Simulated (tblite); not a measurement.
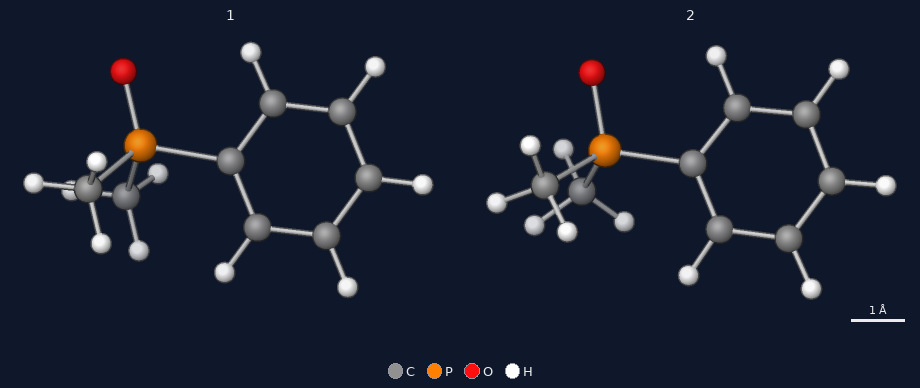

Two geometries of C$_{8}$H$_{11}$OP, drawn at one scale. One is the start of a relaxation, the other its converged end. Style: ball-and-stick. Shown at a tilt.

All numbers below come from tblite, GFN2-xTB geometry optimisation, gas phase. 

**Which one is relaxed?**

Structure 1 is the relaxed one. The largest move after the best rigid fit is that of an H atom, 1.15 Å. By element the largest moves are H 1.15 Å, O 0.17 Å, P 0.13 Å, C 0.13 Å. Among the contacts that change: O–P 1.520 → 1.468 Å, C–P 1.790 → 1.836 Å, C–H 1.131 → 1.089 Å, C–P 1.778 → 1.820 Å. Among the angles between lasting bonds that change: C–P–C 114.3° → 105.6°, C–P–C 111.0° → 105.5°, O–P–C 108.3° → 113.7°. Groups turn about C–P by about 55°, C–P by about 30°. The energy falls by 0.511 eV in 139 geometry steps. Cost: 1 s on 1 thread of Arm Neoverse V2, on a shared host.
